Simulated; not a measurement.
Run report: CBF2, geometry relaxation

System: CBF2, multiplicity 2.
Method: B3LYP/def2-SVP, UKS.

Figures and captions count atoms from 1; the log counts them from 0 in places.

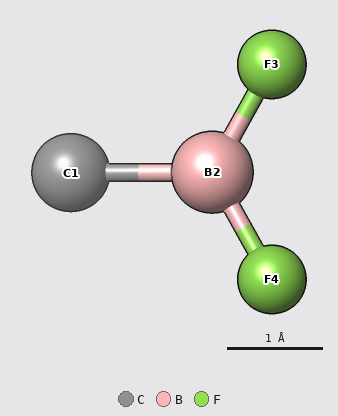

Figure 1. The structure as given in the input (ball-and-stick view, seen at a tilt; atoms are numbered from 1 in the order of the input).

**Input file**
```yaml
crystal:
  periodic: [false, false, false]
  atoms:
    - {symbol: C, position_ang: [-0.319400, 0.804800, 0.359300]}
    - {symbol: B, position_ang: [0.212000, -0.517400, -0.233800]}
    - {symbol: F, position_ang: [1.451200, -0.872800, -0.026200]}
    - {symbol: F, position_ang: [-0.578700, -1.277900, -0.941900]}
basis:
  gaussian: {orbitals: def2-SVP}
magnetization: {spin_polarized: true, initial_magnetization: 1}
hamiltonian: {xc: {name: B3LYP}}
relax: {}
```

Machine: 1 thread of Arm Neoverse V2, 112 GiB of memory available, shared host.

Launch command:
```bash
dft run in.yaml --threads 1 --pin off --max-ram 3480MiB --events-out events.jsonl --progress --plain --runs-dir runs
```

**The program's output**
```
The last accepted step is kept in runs//last_step.txt (removed where the run ends without a failure and the disk answers)
Functional definition: B3LYP
  name "B3LYP"
  parameter a0 = 0.2
  parameter ax = 0.72
  parameter ac = 0.81
  exchange = (1 - a0 - ax)*slater_x + ax*b88_x + a0*exact_x
  correlation = (1 - ac)*vwn_rpa_c + ac*lyp_c
610 factors; integrals over basis functions are off by at most 3.0e-4 eV
mean field evaluation 1: about -7137.2713 eV, gradient 2.3e1 eV
mean field evaluation 2: about -7135.7096 eV, gradient 3.4e1 eV
mean field evaluation 4: about -7138.9046 eV, gradient 5.4e-1 eV
mean field evaluation 8: about -7138.9508 eV, gradient 5.1e-3 eV
mean field evaluation 16: about -7138.9938 eV, gradient 5.7e-1 eV
mean field evaluation 32: about -7139.0136 eV, gradient 1.0e-5 eV
mean field evaluation 64: about -7138.9274 eV, gradient 8.8e-1 eV
mean field -7139.01361398 eV, -262.3539113167 hartree, gradient 4.3e-6 eV, S^2 1.090959; 13 other end points of the search recorded, 0 dependent functions left out
the calculation of the forces begins
reference -7139.01377333 eV, -262.3539171724 hartree; 15, 14 occupied and 41, 42 virtual orbitals, 610 factors
relax step   1: F+E_penalty+E_count = -7139.01361398 eV  Δ(F+E_penalty+E_count) = +0.000e0 eV  max|allowed force component| = 7.912e-1 eV/Å  Δτ_max = 0.0000 Å  (264 SCF iters, accepted)
these checks for a lower state are left out or cut short: starts, cluster_reference, orbital_swaps, neighbouring_geometries, increment
610 factors; integrals over basis functions are off by at most 3.1e-4 eV
mean field -7139.03088704 eV, -262.3545460898 hartree, gradient 2.3e-5 eV, S^2 1.085011; 0 other end points of the search recorded, 0 dependent functions left out
the calculation of the forces begins
reference -7139.03104661 eV, -262.3545519539 hartree; 15, 14 occupied and 41, 42 virtual orbitals, 610 factors
relax step   2: F+E_penalty+E_count = -7139.03088704 eV  Δ(F+E_penalty+E_count) = -1.727e-2 eV  max|allowed force component| = 2.850e-1 eV/Å  Δτ_max = 0.0142 Å  (44 SCF iters, accepted)
these checks for a lower state are left out or cut short: starts, cluster_reference, orbital_swaps, neighbouring_geometries, increment
610 factors; integrals over basis functions are off by at most 3.2e-4 eV
mean field -7139.03356869 eV, -262.3546446387 hartree, gradient 2.2e-5 eV, S^2 1.081506; 0 other end points of the search recorded, 0 dependent functions left out
the calculation of the forces begins
reference -7139.03372843 eV, -262.3546505089 hartree; 15, 14 occupied and 41, 42 virtual orbitals, 610 factors
relax step   3: F+E_penalty+E_count = -7139.03356869 eV  Δ(F+E_penalty+E_count) = -2.682e-3 eV  max|allowed force component| = 4.154e-2 eV/Å  Δτ_max = 0.0087 Å  (47 SCF iters, accepted)
these checks for a lower state are left out or cut short: starts, cluster_reference, orbital_swaps, neighbouring_geometries, increment
610 factors; integrals over basis functions are off by at most 3.2e-4 eV
mean field -7139.03349815 eV, -262.3546420463 hartree, gradient 2.2e-5 eV, S^2 1.081782; 0 other end points of the search recorded, 0 dependent functions left out
the calculation of the forces begins
reference -7139.03365789 eV, -262.3546479166 hartree; 15, 14 occupied and 41, 42 virtual orbitals, 610 factors
relax step   4: F+E_penalty+E_count = -7139.03349815 eV  Δ(F+E_penalty+E_count) = +7.054e-5 eV  max|allowed force component| = 8.545e-2 eV/Å  Δτ_max = 0.0020 Å  (37 SCF iters, rejected (line search))
these checks for a lower state are left out or cut short: starts, cluster_reference, orbital_swaps, neighbouring_geometries, increment
610 factors; integrals over basis functions are off by at most 3.2e-4 eV
mean field evaluation 96: about -7139.0336 eV, gradient 6.5e-2 eV
mean field -7139.03362231 eV, -262.3546466093 hartree, gradient 2.0e-5 eV, S^2 1.081521; 0 other end points of the search recorded, 0 dependent functions left out
the calculation of the forces begins
reference -7139.03378206 eV, -262.3546524798 hartree; 15, 14 occupied and 41, 42 virtual orbitals, 610 factors
relax step   5: F+E_penalty+E_count = -7139.03362231 eV  Δ(F+E_penalty+E_count) = -5.362e-5 eV  max|allowed force component| = 2.790e-2 eV/Å  Δτ_max = 0.0010 Å  (36 SCF iters, accepted)
these checks for a lower state are left out or cut short: starts, cluster_reference, orbital_swaps, neighbouring_geometries, increment
610 factors; integrals over basis functions are off by at most 3.1e-4 eV
mean field -7139.03367308 eV, -262.3546484748 hartree, gradient 2.0e-5 eV, S^2 1.081663; 0 other end points of the search recorded, 0 dependent functions left out
the calculation of the forces begins
reference -7139.03383284 eV, -262.3546543461 hartree; 15, 14 occupied and 41, 42 virtual orbitals, 610 factors
relax step   6: F+E_penalty+E_count = -7139.03367308 eV  Δ(F+E_penalty+E_count) = -5.076e-5 eV  max|allowed force component| = 4.734e-3 eV/Å  Δτ_max = 0.0023 Å  (38 SCF iters, accepted)
610 factors; integrals over basis functions are off by at most 3.1e-4 eV
mean field evaluation 128: about -7139.0160 eV, gradient 5.5e-1 eV
```

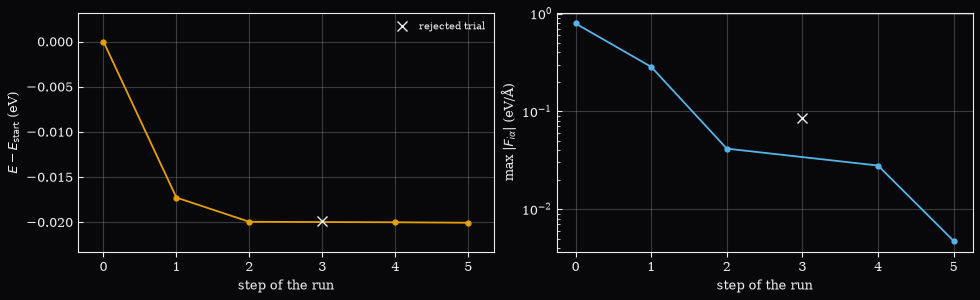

Figure 2. Progress of the relaxation, step by step (the first geometry is step 0 here and step 1 in the log).

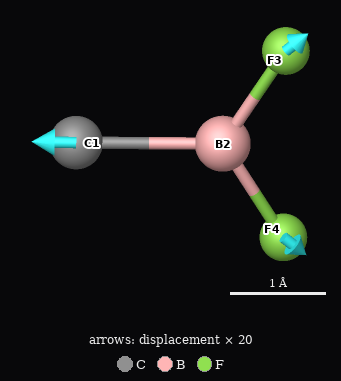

Figure 3. The starting structure with the displacements as teal arrows, magnified 20 times (ball-and-stick view, seen at a tilt). The two geometries are laid on each other by the best rigid fit. Over 5 geometry steps the energy falls by 0.020 eV. Largest force component: 0.79 eV/Å at the start, 0.0047 eV/Å at the end. The line search rejected the trial step at point 3 (counted from 0) and went back. The atom that moves furthest after the best rigid fit is C1 (0.024 Å). Largest moves by element: C 0.024 Å, F 0.016 Å, B 0.001 Å. Among the contacts that change: C1–B2 1.543 → 1.567 Å, B2–F3 1.306 → 1.322 Å. (Atoms are counted from 1 in the order of the input.)

```
mean field -7139.03367308 eV, -262.3546484748 hartree, gradient 2.0e-5 eV, S^2 1.081663; 8 other end points of the search recorded, 0 dependent functions left out
the calculation of the forces begins
reference -7139.03383284 eV, -262.3546543461 hartree; 15, 14 occupied and 41, 42 virtual orbitals, 610 factors
Total energy: -7139.03383284 eV, -262.3546543461 hartree
Atom 0 at    -0.327224     0.825112     0.368550 Å, force    -0.000485     0.000644     0.000294 eV/Å
Atom 1 at     0.211486    -0.517163    -0.233800 Å, force     0.001247    -0.004734    -0.002618 eV/Å
Atom 2 at     1.464982    -0.880940    -0.026362 Å, force     0.001350     0.001997     0.001713 eV/Å
Atom 3 at    -0.584144    -1.290309    -0.950989 Å, force    -0.002112     0.002093     0.000611 eV/Å
Dipole moment:     0.031158    -0.054413    -0.021276 e Å
```

**Trajectory as extended XYZ (Å, eV, eV/Å), 6 frames, from step=1 to step=6**
```
4
Properties=species:S:1:pos:R:3:forces:R:3 step=1 energy=-7139.01361
C    -0.3194    0.8048    0.3593   -0.2174   0.5446   0.2447
B     0.2120   -0.5174   -0.2338   -0.0993   0.1995   0.0832
F     1.4512   -0.8728   -0.0262    0.7912  -0.2497   0.1192
F    -0.5787   -1.2779   -0.9419   -0.4744  -0.4944  -0.4472
4
Properties=species:S:1:pos:R:3:forces:R:3 step=2 energy=-7139.03089
C    -0.3242    0.8170    0.3647   -0.0775   0.1950   0.0885
B     0.2120   -0.5179   -0.2339   -0.0468   0.0933   0.0362
F     1.4604   -0.8773   -0.0258    0.2850  -0.1014   0.0371
F    -0.5831   -1.2851   -0.9476   -0.1606  -0.1869  -0.1619
4
Properties=species:S:1:pos:R:3:forces:R:3 step=3 energy=-7139.03357
C    -0.3274    0.8239    0.3689    0.0022   0.0113  -0.0078
B     0.2128   -0.5162   -0.2367   -0.0210  -0.0035   0.0415
F     1.4650   -0.8809   -0.0249    0.0104  -0.0036  -0.0164
F    -0.5853   -1.2901   -0.9499    0.0084  -0.0041  -0.0174
4
Properties=species:S:1:pos:R:3:forces:R:3 step=4 energy=-7139.03350 accepted=F
C    -0.3262    0.8240    0.3695   -0.0059   0.0189  -0.0040
B     0.2108   -0.5164   -0.2370    0.0855  -0.0022   0.0713
F     1.4651   -0.8802   -0.0249   -0.0501   0.0146  -0.0238
F    -0.5845   -1.2907   -0.9503   -0.0295  -0.0313  -0.0434
4
Properties=species:S:1:pos:R:3:forces:R:3 step=5 energy=-7139.03362
C    -0.3274    0.8242    0.3687    0.0017   0.0078  -0.0053
B     0.2124   -0.5165   -0.2358   -0.0134  -0.0047   0.0279
F     1.4652   -0.8809   -0.0253    0.0026  -0.0020  -0.0126
F    -0.5851   -1.2901   -0.9503    0.0091  -0.0012  -0.0100
4
Properties=species:S:1:pos:R:3:forces:R:3 step=6 energy=-7139.03367
C    -0.3272    0.8251    0.3685   -0.0005   0.0006   0.0003
B     0.2115   -0.5172   -0.2338    0.0012  -0.0047  -0.0026
F     1.4650   -0.8809   -0.0264    0.0014   0.0020   0.0017
F    -0.5841   -1.2903   -0.9510   -0.0021   0.0021   0.0006
```

**Results in brief**

| quantity | value |
| --- | --- |
| outcome | converged |
| total energy | −262.354654 hartree |
| basis functions | 56 |
| largest force | 0.006 eV/Å |
| ⟨S²⟩ | 1.082 |
| SCF solution under orbital rotations | stable |
| dipole moment | 0.32 D |
| wall time | 23 s |
| peak memory | 0.13 GiB |

⟨S²⟩ is 1.08 against 0.75 for a pure state: the solution is spin-contaminated.
